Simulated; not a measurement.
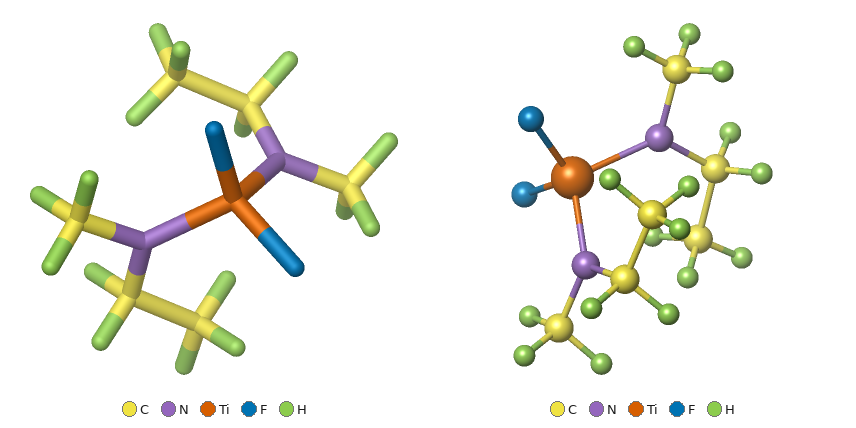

Both panels show the same species.

The species is neutral and a spin singlet. Computed geometry: PBE0-D4/def2-TZVP optimisation. No frequency run is at hand to confirm it as a minimum.

**Give the formula.**

C₆H₁₆F₂N₂Ti, 27 atoms: 6 carbon, 16 hydrogen, 2 fluorine, 2 nitrogen and 1 titanium.

**Write the SMILES.**

CC[N](C)[Ti]([F])([F])[N](C)CC

**How many bonds of each kind are drawn?**

16 C–H, 4 C–N, 2 C–C, 2 N–Ti, 2 F–Ti.

Cost: the PBE0-D4/def2-TZVP relaxation behind this (27 atoms in its input) took 51 s of wall time on one NVIDIA H100 GPU, with 11 threads of AMD EPYC 7R13. The host was shared with other jobs. The program was a development build.
